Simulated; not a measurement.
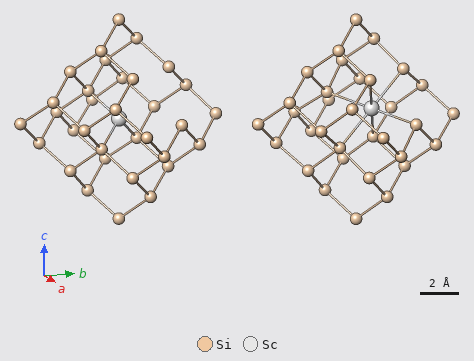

Two geometries of a defect cell of composition Si₆₂Sc (cell charge −1), drawn at one scale. One is the start of a relaxation, the other its converged end. The picture is a ball-and-stick view of the atoms within 5.8 Å of the atom that moves most (axes of the cell of the calculation (origin shifted)), seen slightly off an axis.

All numbers below come from an electronic-structure code, DFT, PBEsol, PAW, plane waves. Settings: plane-wave cutoff 420 eV; k-point mesh 1 × 1 × 1; mesh shifted by (0.25, 0.25, 0.25); collinear spin; atoms relaxed in a fixed cell; force threshold 0.03 eV/Å; at most 80 steps.

### Which geometry has the lower energy?

The right one is the relaxed one. The atoms of the start lie slightly off their symmetric places, so part of the fall in energy undoes that. The energy falls by 2.919 eV per cell of the calculation in 7 geometry steps. The largest force component goes from 3.1 to 0.0055 eV/Å. The Sc atom moves most: 1.13 Å along [1 1 1]. Largest moves by element: Sc 1.13 Å, Si 0.18 Å. The lattice vectors keep their values. Some distances before and after: Sc–Si 3.852 → 2.813 Å, Sc–Si 3.805 → 2.810 Å, Sc–Si 2.320 → 2.807 Å, Sc–Si 2.355 → 2.809 Å. New bonds form, among them: Sc–Si (3.81 → 2.81 Å), Sc–Si (3.84 → 2.81 Å), Sc–Si (3.85 → 2.81 Å). Bond angles that change, for instance: Si–Sc–Si 110.9° → 80.3°, Si–Sc–Si 109.2° → 80.3°, Si–Si–Sc 108.7° → 134.6°. Cost: 7.3 s on 1 × NVIDIA GB200 with 8 threads of Arm Neoverse-V2, peak memory 1.9 GiB.

Limits of the set-up: the cell is charged, on a uniform background, and energies carry no finite-size correction.
